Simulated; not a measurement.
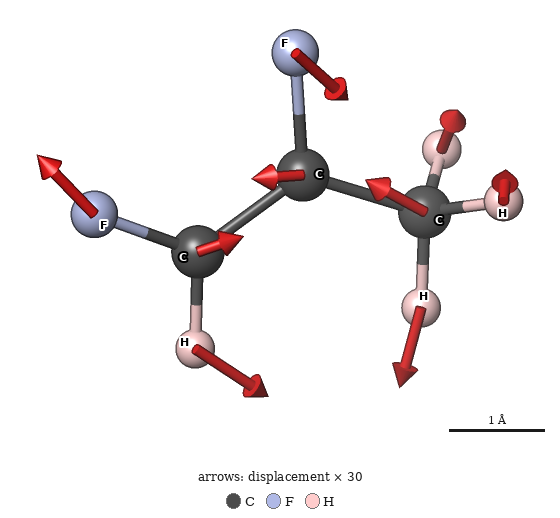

A relaxation of C3H4F2 (coarse preliminary run). The starting structure is drawn; red arrows show the displacements, magnified 30 times. The two geometries are superimposed by the best rigid fit.

A ball-and-stick model, seen at a tilt.

The start comes from a force field.

Computed with an electronic-structure code, RKS PBE-D4/def2-SVP. Set-up: force threshold 0.03 eV/Å; at most 200 steps.

> Describe the change and its energy.

The energy falls by 0.134 eV in 5 geometry steps. The largest force component goes from 2.7 to 0.015 eV/Å. The atom that moves furthest after the best rigid fit is an H atom (0.035 Å). By element the largest moves are H 0.035 Å, F 0.033 Å, C 0.027 Å. Among the contacts that change: C–H 1.062 → 1.106 Å, C–F 1.304 → 1.342 Å, C–C 1.379 → 1.347 Å, C–F 1.377 → 1.351 Å. Among the angles between lasting bonds that change: H–C–H 109.9° → 107.1°, F–C–C 117.4° → 119.7°, C–C–F 116.8° → 114.6°.

Time and hardware: the run behind this (9 atoms in its input) took 6.5 s of wall time on 2 threads (processor not recorded). The program was a development build.
